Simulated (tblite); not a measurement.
**Frequency calculation of N2**

System: N2 (nitrogen molecule).
Method: GFN2-xTB harmonic vibrations, gas phase (tblite 0.8.0).

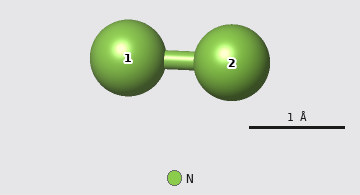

*The input geometry (ball-and-stick view, seen at a tilt; atoms are numbered from 1 in the order of the input).*

Bond lengths as drawn: N–N 1.10 Å.

### The input
```
{"job": {"kind": "ir", "xc": "GFN2-xTB", "basis": "xTB"}, "charge": 0, "multiplicity": 1}
N      0.551756    -0.005864    -0.005586
N     -0.546243     0.008401    -0.022711
```

The first line tells a small driver script what to run in tblite; the rest is the geometry in Å.

Launched with:
```bash
OMP_NUM_THREADS=1 python <driver script> task.json out
```

### The program's output
```
mode    cm-1     km/mol
  1    2438.1      0.00
ZPE 14.583  H(298)-E 23.260  G(298)-E -33.857 kJ/mol  S 191.57 J/(mol K)
```

### Results in brief

- outcome: converged
- total energy: −156.8447 eV
- zero-point energy: 3.4850 kcal/mol
- hardware: 1 CPU thread, shared host
- peak memory: 0.19 GiB

Cost: the GFN2-xTB harmonic vibrations run behind this (2 atoms in its input) took 0.04 s of wall time on one thread of Arm Neoverse V1. The machine was shared with other jobs, which can slow a run.
